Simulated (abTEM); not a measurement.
# Monolayer WS₂: contrast against defocus

Monolayer WS₂, with a = 3.185 Å in the plane. Simulated picture (abTEM, multislice) for a parallel beam of 80 keV electrons through the single layer, with a spherical aberration of 10 µm and a 35 mrad aperture. Underfocus counts as positive. On the right, the intensity at the marked columns in five pictures at separate settings of the focus.

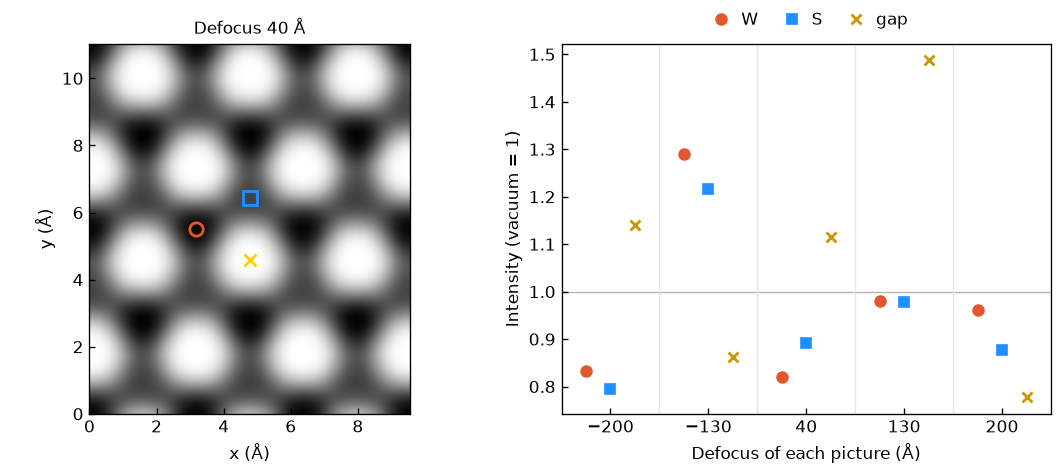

The W column is dark at a defocus of 40 Å (0.82 of the vacuum level) and bright at −130 Å (1.29). Whether atoms look dark or bright is a matter of focus, which is why such pictures are read beside a simulation. In the picture shown, the darkest of these places is the W column (0.82) and the brightest the gap (1.12).

Cost of the run (abTEM, HRTEM image, WS2): 5 s of wall time on 1 thread of Intel Xeon Platinum 8375C at 2.90GHz (Ice Lake), shared host.
